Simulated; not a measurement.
Geometry relaxation, with input and output: LiPtB (part 1 of 2)

LiPtB (P1, 12 atoms in the cell), computed with DFT PBE, scalar-relativistic, plane waves, PAW, no spin polarisation.

The structure was made by a generator, so it may or may not be a known phase. Figures and captions count atoms from 1; the log counts them from 0 in places.

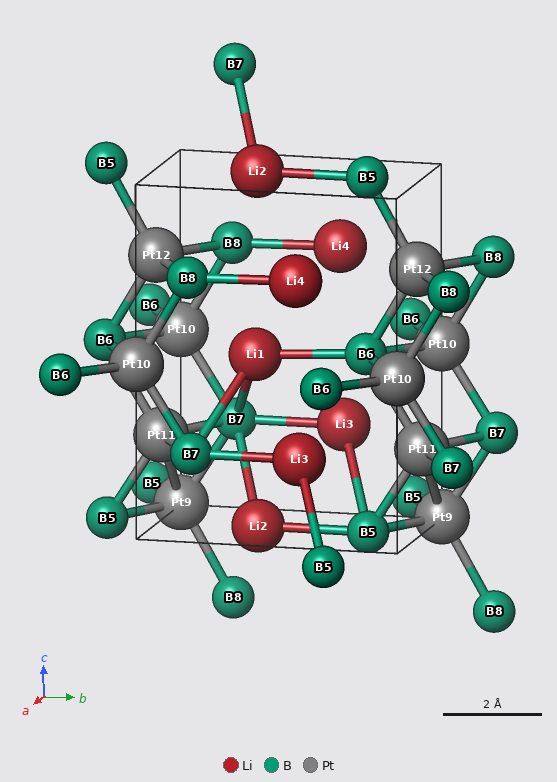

**Figure 1.** The input geometry (ball-and-stick view of the cell of the calculation, seen slightly off an axis; bonded neighbours outside the cell are drawn too; atoms are numbered from 1 in the order of the input).

Input
```yaml
crystal:
  lattice:
    - [0.0187534704, 3.6392312111, -0.0274439111]
    - [-0.0127326657, -0.0409540247, 5.5283694654]
    - [7.4703687363, 0.0375069407, -0.0170647036]
  atoms:
    - { symbol: Li, position: [0.5105571817, 0.3740066731, 0.4887488545] }
    - { symbol: Li, position: [0.506235756, 0.3823017741, 0.0052137742] }
    - { symbol: Li, position: [0.004410978, 0.624954072, 0.2509335913] }
    - { symbol: Li, position: [-0.0071349574, 0.6110898135, 0.7522520784] }
    - { symbol: B, position: [0.4990742996, 0.8020403988, 0.0040379408] }
    - { symbol: B, position: [0.490978891, 0.7941393811, 0.5044871955] }
    - { symbol: B, position: [0.0020784576, 0.210819321, 0.25055336] }
    - { symbol: B, position: [0.0094500649, 0.200528099, 0.7470758865] }
    - { symbol: Pt, position: [1.0182171362, 0.0028783928, 0.0076092034] }
    - { symbol: Pt, position: [-0.0089310343, -0.0003890702, 0.4927823699] }
    - { symbol: Pt, position: [0.4666041645, 0.0039537895, 0.2429851411] }
    - { symbol: Pt, position: [0.5084590621, -0.0063226446, 0.7533206046] }
basis:
  ecutwfc: 420
kpoints:
  mp_grid: { grid: [6, 4, 4] }
hamiltonian:
  xc: pbe
scf:
  occupations: { method: gaussian, width: 0.2 }
  lower_state_search: "off"
output:
  forces: true
  stress: true
  eigenvalues: true
relax:
  adjacent_minimum: "off"
  f_tol: 0.025
  max_steps: 60
  cell: { stress_tol: 0.25 }
```

Launched with:
```bash
dft run input.yaml --threads 1 --pin off --max-ram 2560MiB --backend cpu --events-out ev --progress --plain --runs-dir out
```

Log
```
Engine: dft, x86_64-unknown-linux-gnu
Pseudopotentials: kind: paw
Pseudopotential: Li, paw, valence charge 3, recommended cutoff 420 eV (normal), Li.paw
Pseudopotential: B, paw, valence charge 3, recommended cutoff 420 eV (normal), B.paw
Pseudopotential: Pt, paw, valence charge 18, recommended cutoff 420 eV (normal), Pt.paw
Functional definition: PBE
  parameter kappa = 0.804
  parameter beta = 0.06672455060314922
  exchange = pbe_x(kappa = kappa, mu = beta*pi^2/3)
  correlation = pbe_c(beta = beta)
Crystal: 12 atoms, lattice volume = 150.283 Å³
Basis set: ecut = 420 eV, 2931 PW (Γ), exchange–correlation on 50×80×100 points (8 copies of the dense FFT grid, shifted against one another)
Bands: 60, of which v1, the nominal top of the filled ones, is band 48 counted from 1 (47 counted from 0)
Symmetry: 1 space group operations
Space group: P1 (ITA 1), of the structure as read, at distance tolerance 5.3e-5 Å
k-points: 52 of 96 (time reversal used)
Non-local potential: Li, projectors of the file, l = 0: 3, l = 1: 2, l = 2: 1
Non-local potential: B, projectors of the file, l = 0: 2, l = 1: 2, l = 2: 1
Non-local potential: Pt, projectors of the file, l = 0: 3, l = 1: 2, l = 2: 2, l = 3: 1
PAW form: soft (Blöchl's): semilocal exchange-correlation on the pseudo side does not see the compensation charge
PAW one-centre angular grid: Li, 110 points (default); XC on 64 Gauss nodes
PAW one-centre angular grid: B, 110 points (default); XC on 64 Gauss nodes
PAW one-centre angular grid: Pt, 590 points (default); XC on 64 Gauss nodes
Initial density: superposition of atomic densities (neutral atoms: chi_scale 0, normalization atom), corrected by the library's trained network
Initial wavefunctions: pseudopotential atomic-orbital guess
Functional: x = pbe(κ = 0.804, μ = 0.2195149727645171), c = pbe(β = 0.06672455060314922)
SCF iter   1: F=—  HF=-51535.851216 eV  |F-HF|=—  |Δ(HF+E_count)|=         —  Δρ=5.92e-3  dr2=5.01e-2  ethr=1.77e-3  ⟨swp⟩=6.4  Hψ=11616  notcnv=0
preconditioner: auto → Kerker (q_TF=auto, 2.532 Å⁻¹)  [metal: Δε(μ)=0.046 eV  Ē_g=8.716 eV  σ=0.200 eV  W_gap=0.13  n_scr=44 (ndim 8)  ℏωp=22.7 eV  f_vac=0.000  D(μ)=2.54/eV (n_scr^D=12)]
SCF iter   2: F=—  HF=-51535.845608 eV  |F-HF|=—  |Δ(HF+E_count)|=   5.61e-3  Δρ=3.21e-3  dr2=1.44e-2  ethr=5.21e-5  ⟨swp⟩=1.2  Hψ=3633  notcnv=0
SCF iter   3: F=—  HF=-51535.843073 eV  |F-HF|=—  |Δ(HF+E_count)|=   2.53e-3  Δρ=7.59e-4  dr2=1.52e-3  ethr=1.50e-5  ⟨swp⟩=2.6  Hψ=3939  notcnv=0
SCF iter   4: F=—  HF=-51535.842890 eV  |F-HF|=—  |Δ(HF+E_count)|=   1.83e-4  Δρ=2.66e-4  dr2=1.41e-4  ethr=1.58e-6  ⟨swp⟩=2.2  Hψ=3487  notcnv=0
SCF iter   5: F=—  HF=-51535.842894 eV  |F-HF|=—  |Δ(HF+E_count)|=   4.13e-6  Δρ=8.83e-5  dr2=1.62e-5  ethr=1.47e-7  ⟨swp⟩=2.2  Hψ=3753  notcnv=0
SCF iter   6: F=—  HF=-51535.842942 eV  |F-HF|=—  |Δ(HF+E_count)|=   4.80e-5  Δρ=3.73e-5  dr2=3.72e-6  ethr=1.69e-8  ⟨swp⟩=2.0  Hψ=4138  notcnv=0
SCF iter   7: F=—  HF=-51535.842942 eV  |F-HF|=—  |Δ(HF+E_count)|=   1.18e-7  Δρ=1.15e-5  dr2=5.04e-7  ethr=3.87e-9  ⟨swp⟩=2.4  Hψ=4303  notcnv=0
SCF iter   8: F=—  HF=-51535.842942 eV  |F-HF|=—  |Δ(HF+E_count)|=   1.89e-8  Δρ=5.19e-6  dr2=1.21e-7  ethr=1.04e-10  ⟨swp⟩=10.0  Hψ=11695  notcnv=0
SCF iter   9: F=-51535.842941 eV  HF=-51535.842942 eV  |F-HF|=2.79e-8  |Δ(HF+E_count)|=   1.63e-9  Δρ=3.85e-6  dr2=3.66e-8  ethr=1.04e-10  ⟨swp⟩=4.0  Hψ=8746  notcnv=0
SCF 1 converged in 9 iterations: F = -51535.842941 eV  dr2 = 3.66e-8
  greatest PAW one-centre occupation: 1.000 electrons in one spin orbital (limit 2), on the Pt atom at site 10 (counted from 0), in its partial waves of l = 0
relax step   1: F+E_penalty+E_count = -51535.84294148 eV  Δ(F+E_penalty+E_count) = +0.000e0 eV  max|allowed force component| = 4.392e0 eV/Å  Δτ_max = 0.0000 Å  P = +14.578 GPa  Ω = 150.283 Å³  (9 SCF iters, dr2 threshold 1.00e-7 eV, accepted)
Crystal: 12 atoms, lattice volume = 164.489 Å³
Basis set: ecut = 420 eV, 3213 PW (Γ), exchange–correlation on 50×80×100 points (8 copies of the dense FFT grid, shifted against one another)
Initial density: handed on by an earlier stage of this run
Initial wavefunctions: those handed on with the density
iter 1 solved again at ethr=1.56e-3 eV; its pass at ethr=3.10e-3 eV (dr2=1.50e0 eV) is discarded
SCF iter   1: F=—  HF=-51537.101766 eV  |F-HF|=—  |Δ(HF+E_count)|=         —  Δρ=2.40e-2  dr2=1.51e0  ethr=1.56e-3  ⟨swp⟩=1.0  Hψ=15691  notcnv=0
preconditioner: auto → Kerker (q_TF=auto, 2.494 Å⁻¹)  [metal: Δε(μ)=0.009 eV  Ē_g=8.309 eV  σ=0.200 eV  W_gap=0.02  n_scr=44 (ndim 8)  ℏωp=21.7 eV  f_vac=0.001  D(μ)=4.71/eV (n_scr^D=34)]
SCF iter   2: F=—  HF=-51536.866578 eV  |F-HF|=—  |Δ(HF+E_count)|=   2.35e-1  Δρ=1.07e-2  dr2=1.85e-1  ethr=1.56e-3  ⟨swp⟩=2.6  Hψ=4284  notcnv=0
SCF iter   3: F=—  HF=-51536.835597 eV  |F-HF|=—  |Δ(HF+E_count)|=   3.10e-2  Δρ=4.48e-3  dr2=6.23e-2  ethr=1.92e-4  ⟨swp⟩=1.0  Hψ=3570  notcnv=0
SCF iter   4: F=—  HF=-51536.821001 eV  |F-HF|=—  |Δ(HF+E_count)|=   1.46e-2  Δρ=1.12e-3  dr2=8.50e-3  ethr=6.49e-5  ⟨swp⟩=2.4  Hψ=3981  notcnv=0
SCF iter   5: F=—  HF=-51536.818934 eV  |F-HF|=—  |Δ(HF+E_count)|=   2.07e-3  Δρ=4.18e-4  dr2=8.14e-4  ethr=8.85e-6  ⟨swp⟩=2.0  Hψ=3720  notcnv=0
SCF iter   6: F=—  HF=-51536.818902 eV  |F-HF|=—  |Δ(HF+E_count)|=   3.25e-5  Δρ=2.57e-4  dr2=1.68e-4  ethr=8.48e-7  ⟨swp⟩=2.0  Hψ=4093  notcnv=0
SCF iter   7: F=—  HF=-51536.818891 eV  |F-HF|=—  |Δ(HF+E_count)|=   1.05e-5  Δρ=9.81e-5  dr2=2.63e-5  ethr=1.75e-7  ⟨swp⟩=2.0  Hψ=4210  notcnv=0
SCF iter   8: F=—  HF=-51536.818894 eV  |F-HF|=—  |Δ(HF+E_count)|=   3.16e-6  Δρ=2.94e-5  dr2=2.12e-6  ethr=2.74e-8  ⟨swp⟩=2.7  Hψ=4309  notcnv=0
SCF iter   9: F=-51536.818895 eV  HF=-51536.818895 eV  |F-HF|=3.36e-8  |Δ(HF+E_count)|=   1.00e-6  Δρ=9.91e-6  dr2=2.78e-7  ethr=1.25e-9  ⟨swp⟩=10.1  Hψ=12226  notcnv=0
SCF 2 converged in 9 iterations: F = -51536.818895 eV  dr2 = 2.78e-7
  greatest PAW one-centre occupation: 1.000 electrons in one spin orbital (limit 2), on the Pt atom at site 11 (counted from 0), in its partial waves of l = 0
relax step   2: F+E_penalty+E_count = -51536.81889540 eV  Δ(F+E_penalty+E_count) = -9.760e-1 eV  max|allowed force component| = 3.991e-1 eV/Å  Δτ_max = 0.1430 Å  P = -1.078 GPa  Ω = 164.489 Å³  energy of the carried Pulay correction = -8.819e-3 eV  (9 SCF iters, dr2 threshold 1.20e-6 eV, accepted)
Crystal: 12 atoms, lattice volume = 164.706 Å³
Basis set: ecut = 420 eV, 3233 PW (Γ), exchange–correlation on 50×80×100 points (8 copies of the dense FFT grid, shifted against one another)
iter 1 solved again at ethr=8.87e-5 eV; its pass at ethr=3.10e-3 eV (dr2=8.52e-2 eV) is discarded
SCF iter   1: F=—  HF=-51536.877714 eV  |F-HF|=—  |Δ(HF+E_count)|=         —  Δρ=6.39e-3  dr2=8.55e-2  ethr=8.87e-5  ⟨swp⟩=1.0  Hψ=15199  notcnv=0
preconditioner: auto → Kerker (q_TF=auto, 2.494 Å⁻¹)  [metal: Δε(μ)=0.100 eV  Ē_g=8.173 eV  σ=0.200 eV  W_gap=0.28  n_scr=44 (ndim 8)  ℏωp=21.7 eV  f_vac=0.000  D(μ)=2.51/eV (n_scr^D=12)]
SCF iter   2: F=—  HF=-51536.869138 eV  |F-HF|=—  |Δ(HF+E_count)|=   8.58e-3  Δρ=3.74e-3  dr2=3.34e-2  ethr=8.87e-5  ⟨swp⟩=1.0  Hψ=3120  notcnv=0
SCF iter   3: F=—  HF=-51536.862424 eV  |F-HF|=—  |Δ(HF+E_count)|=   6.71e-3  Δρ=1.08e-3  dr2=4.96e-3  ethr=3.48e-5  ⟨swp⟩=2.5  Hψ=4306  notcnv=0
SCF iter   4: F=—  HF=-51536.861431 eV  |F-HF|=—  |Δ(HF+E_count)|=   9.93e-4  Δρ=5.19e-4  dr2=7.56e-4  ethr=5.16e-6  ⟨swp⟩=2.2  Hψ=3660  notcnv=0
SCF iter   5: F=—  HF=-51536.861473 eV  |F-HF|=—  |Δ(HF+E_count)|=   4.12e-5  Δρ=2.22e-4  dr2=1.32e-4  ethr=7.88e-7  ⟨swp⟩=2.9  Hψ=4745  notcnv=0
SCF iter   6: F=—  HF=-51536.861482 eV  |F-HF|=—  |Δ(HF+E_count)|=   9.25e-6  Δρ=9.25e-5  dr2=2.48e-5  ethr=1.38e-7  ⟨swp⟩=2.2  Hψ=4351  notcnv=0
SCF iter   7: F=—  HF=-51536.861487 eV  |F-HF|=—  |Δ(HF+E_count)|=   5.51e-6  Δρ=2.90e-5  dr2=2.12e-6  ethr=2.59e-8  ⟨swp⟩=2.4  Hψ=4172  notcnv=0
SCF iter   8: F=-51536.861489 eV  HF=-51536.861489 eV  |F-HF|=8.54e-8  |Δ(HF+E_count)|=   1.24e-6  Δρ=1.05e-5  dr2=3.66e-7  ethr=1.25e-9  ⟨swp⟩=6.1  Hψ=11135  notcnv=0
SCF 3 converged in 8 iterations: F = -51536.861489 eV  dr2 = 3.66e-7
  greatest PAW one-centre occupation: 1.000 electrons in one spin orbital (limit 2), on the Pt atom at site 9 (counted from 0), in its partial waves of l = 0
relax step   3: F+E_penalty+E_count = -51536.86148856 eV  Δ(F+E_penalty+E_count) = -4.259e-2 eV  max|allowed force component| = 1.850e-1 eV/Å  Δτ_max = 0.1435 Å  P = -0.586 GPa  Ω = 164.706 Å³  energy of the carried Pulay correction = -8.947e-3 eV  (8 SCF iters, dr2 threshold 1.20e-6 eV, accepted)
Crystal: 12 atoms, lattice volume = 163.109 Å³
Basis set: ecut = 420 eV, 3185 PW (Γ), exchange–correlation on 50×80×100 points (8 copies of the dense FFT grid, shifted against one another)
iter 1 solved again at ethr=1.06e-4 eV; its pass at ethr=3.10e-3 eV (dr2=1.02e-1 eV) is discarded
SCF iter   1: F=—  HF=-51536.917111 eV  |F-HF|=—  |Δ(HF+E_count)|=         —  Δρ=5.87e-3  dr2=1.02e-1  ethr=1.06e-4  ⟨swp⟩=1.0  Hψ=13019  notcnv=0
preconditioner: auto → Kerker (q_TF=auto, 2.498 Å⁻¹)  [metal: Δε(μ)=0.047 eV  Ē_g=8.170 eV  σ=0.200 eV  W_gap=0.13  n_scr=44 (ndim 8)  ℏωp=21.8 eV  f_vac=0.000  D(μ)=2.57/eV (n_scr^D=12)]
SCF iter   2: F=—  HF=-51536.904825 eV  |F-HF|=—  |Δ(HF+E_count)|=   1.23e-2  Δρ=3.32e-3  dr2=3.44e-2  ethr=1.06e-4  ⟨swp⟩=1.0  Hψ=3120  notcnv=0
SCF iter   3: F=—  HF=-51536.897780 eV  |F-HF|=—  |Δ(HF+E_count)|=   7.05e-3  Δρ=1.09e-3  dr2=5.51e-3  ethr=3.58e-5  ⟨swp⟩=2.4  Hψ=4273  notcnv=0
SCF iter   4: F=—  HF=-51536.896686 eV  |F-HF|=—  |Δ(HF+E_count)|=   1.09e-3  Δρ=4.70e-4  dr2=7.46e-4  ethr=5.74e-6  ⟨swp⟩=2.4  Hψ=3982  notcnv=0
SCF iter   5: F=—  HF=-51536.896669 eV  |F-HF|=—  |Δ(HF+E_count)|=   1.67e-5  Δρ=2.47e-4  dr2=1.78e-4  ethr=7.77e-7  ⟨swp⟩=2.9  Hψ=4793  notcnv=0
SCF iter   6: F=—  HF=-51536.896667 eV  |F-HF|=—  |Δ(HF+E_count)|=   2.51e-6  Δρ=9.27e-5  dr2=2.36e-5  ethr=1.86e-7  ⟨swp⟩=2.4  Hψ=4470  notcnv=0
SCF iter   7: F=—  HF=-51536.896671 eV  |F-HF|=—  |Δ(HF+E_count)|=   3.99e-6  Δρ=2.92e-5  dr2=2.41e-6  ethr=2.46e-8  ⟨swp⟩=2.5  Hψ=4324  notcnv=0
SCF iter   8: F=-51536.896672 eV  HF=-51536.896672 eV  |F-HF|=4.59e-8  |Δ(HF+E_count)|=   9.67e-7  Δρ=9.94e-6  dr2=3.60e-7  ethr=1.25e-9  ⟨swp⟩=6.2  Hψ=10604  notcnv=0
SCF 4 converged in 8 iterations: F = -51536.896672 eV  dr2 = 3.60e-7
relax step   4: F+E_penalty+E_count = -51536.89667188 eV  Δ(F+E_penalty+E_count) = -3.518e-2 eV  max|allowed force component| = 7.651e-2 eV/Å  Δτ_max = 0.1209 Å  P = +0.240 GPa  Ω = 163.109 Å³  energy of the carried Pulay correction = -7.997e-3 eV  (8 SCF iters, dr2 threshold 1.20e-6 eV, accepted)
Crystal: 12 atoms, lattice volume = 163.502 Å³
Basis set: ecut = 420 eV, 3199 PW (Γ), exchange–correlation on 50×80×100 points (8 copies of the dense FFT grid, shifted against one another)
iter 1 solved again at ethr=1.02e-5 eV; its pass at ethr=3.10e-3 eV (dr2=9.84e-3 eV) is discarded
SCF iter   1: F=—  HF=-51536.901700 eV  |F-HF|=—  |Δ(HF+E_count)|=         —  Δρ=1.75e-3  dr2=1.01e-2  ethr=1.02e-5  ⟨swp⟩=1.5  Hψ=13144  notcnv=0
preconditioner: auto → Kerker (q_TF=auto, 2.497 Å⁻¹)  [metal: Δε(μ)=0.057 eV  Ē_g=8.188 eV  σ=0.200 eV  W_gap=0.16  n_scr=44 (ndim 8)  ℏωp=21.7 eV  f_vac=0.000  D(μ)=2.56/eV (n_scr^D=12)]
SCF iter   2: F=—  HF=-51536.900105 eV  |F-HF|=—  |Δ(HF+E_count)|=   1.59e-3  Δρ=9.70e-4  dr2=3.19e-3  ethr=1.02e-5  ⟨swp⟩=1.0  Hψ=3120  notcnv=0
SCF iter   3: F=—  HF=-51536.899316 eV  |F-HF|=—  |Δ(HF+E_count)|=   7.89e-4  Δρ=3.43e-4  dr2=5.09e-4  ethr=3.32e-6  ⟨swp⟩=2.0  Hψ=4253  notcnv=0
SCF iter   4: F=—  HF=-51536.899244 eV  |F-HF|=—  |Δ(HF+E_count)|=   7.18e-5  Δρ=1.50e-4  dr2=8.31e-5  ethr=5.30e-7  ⟨swp⟩=2.8  Hψ=4463  notcnv=0
SCF iter   5: F=—  HF=-51536.899235 eV  |F-HF|=—  |Δ(HF+E_count)|=   9.15e-6  Δρ=7.49e-5  dr2=1.56e-5  ethr=8.66e-8  ⟨swp⟩=2.9  Hψ=4765  notcnv=0
SCF iter   6: F=—  HF=-51536.899235 eV  |F-HF|=—  |Δ(HF+E_count)|=   2.28e-7  Δρ=3.38e-5  dr2=3.39e-6  ethr=1.63e-8  ⟨swp⟩=2.1  Hψ=4247  notcnv=0
SCF iter   7: F=-51536.899235 eV  HF=-51536.899235 eV  |F-HF|=1.43e-8  |Δ(HF+E_count)|=   8.27e-9  Δρ=9.40e-6  dr2=2.17e-7  ethr=6.70e-10  ⟨swp⟩=2.5  Hψ=10819  notcnv=0
SCF 5 converged in 7 iterations: F = -51536.899235 eV  dr2 = 2.17e-7
  greatest PAW one-centre occupation: 1.000 electrons in one spin orbital (limit 2), on the Pt atom at site 8 (counted from 0), in its partial waves of l = 0
relax step   5: F+E_penalty+E_count = -51536.89923458 eV  Δ(F+E_penalty+E_count) = -2.563e-3 eV  max|allowed force component| = 1.172e-2 eV/Å  Δτ_max = 0.0181 Å  P = -0.019 GPa  Ω = 163.502 Å³  energy of the carried Pulay correction = -8.231e-3 eV  (7 SCF iters, dr2 threshold 6.43e-7 eV, accepted)
Basis set: ecut = 420 eV, 3199 PW (Γ), exchange–correlation on 54×80×108 points (8 copies of the dense FFT grid, shifted against one another)
Initial wavefunctions: pseudopotential atomic-orbital guess (no wavefunctions were taken with the density)
iter 1 solved again at ethr=1.85e-7 eV; its pass at ethr=3.10e-3 eV (dr2=1.78e-4 eV) is discarded
SCF iter   1: F=—  HF=-51536.907737 eV  |F-HF|=—  |Δ(HF+E_count)|=         —  Δρ=2.73e-4  dr2=1.24e-5  ethr=1.85e-7  ⟨swp⟩=3.0  Hψ=18469  notcnv=0
preconditioner: auto → Kerker (q_TF=auto, 2.497 Å⁻¹)  [metal: Δε(μ)=0.058 eV  Ē_g=8.181 eV  σ=0.200 eV  W_gap=0.16  n_scr=44 (ndim 8)  ℏωp=21.7 eV  f_vac=0.000  D(μ)=2.55/eV (n_scr^D=12)]
SCF iter   2: F=—  HF=-51536.908237 eV  |F-HF|=—  |Δ(HF+E_count)|=   5.00e-4  Δρ=1.40e-4  dr2=2.93e-6  ethr=1.29e-8  ⟨swp⟩=2.7  Hψ=5450  notcnv=0
SCF iter   3: F=—  HF=-51536.908401 eV  |F-HF|=—  |Δ(HF+E_count)|=   1.64e-4  Δρ=2.03e-5  dr2=1.35e-7  ethr=3.06e-9  ⟨swp⟩=2.0  Hψ=5625  notcnv=0
SCF iter   4: F=—  HF=-51536.908404 eV  |F-HF|=—  |Δ(HF+E_count)|=   2.79e-6  Δρ=3.12e-6  dr2=2.34e-8  ethr=1.40e-10  ⟨swp⟩=2.1  Hψ=4902  notcnv=0
SCF iter   5: F=—  HF=-51536.908404 eV  |F-HF|=—  |Δ(HF+E_count)|=   6.99e-9  Δρ=8.72e-7  dr2=4.92e-9  ethr=2.44e-11  ⟨swp⟩=2.0  Hψ=3593  notcnv=0
SCF iter   6: F=-51536.908404 eV  HF=-51536.908404 eV  |F-HF|=4.51e-10  |Δ(HF+E_count)|=  1.31e-10  Δρ=4.43e-7  dr2=6.54e-10  ethr=3.13e-12  ⟨swp⟩=5.2  Hψ=9598  notcnv=0
SCF 6 converged in 6 iterations: F = -51536.908404 eV  dr2 = 6.54e-10
relax step   6: F+E_penalty+E_count = -51536.90840423 eV  Δ(F+E_penalty+E_count) = -9.170e-3 eV  max|allowed force component| = 1.351e-2 eV/Å  Δτ_max = 0.0000 Å  P = +0.002 GPa  Ω = 163.502 Å³  stress off target by 3.18e-2 GPa  SCF on the basis re-selected at this cell (its energy is not comparable with the rows above)  (6 SCF iters)
```

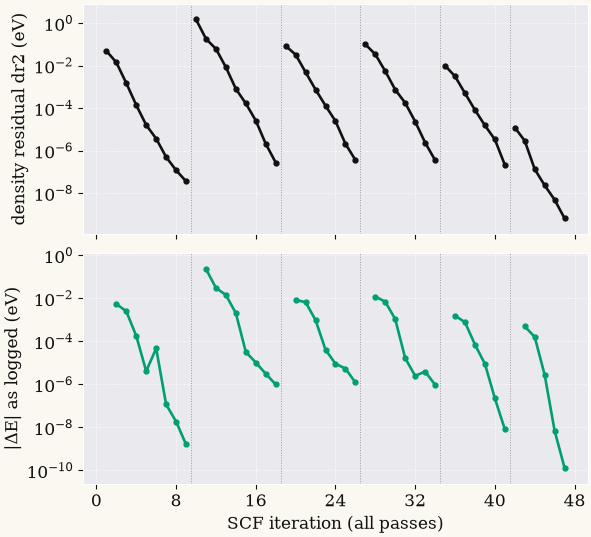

**Figure 2.** Convergence of the self-consistent field: density residual dr2 and size of the energy change against the SCF iteration. The dotted lines part the SCF passes of the relaxation: geometry steps, rejected trials and re-solves on a re-selected basis. The 6 passes take 6 to 9 iterations each, 47 in all.

The PBE cell relaxation behind this (12 atoms in its input) took 3.2 min of wall time on one thread of Intel Xeon 6975P-C (Granite Rapids), with a peak memory of 0.67 GiB. The host was shared with other jobs. The program was a development build.
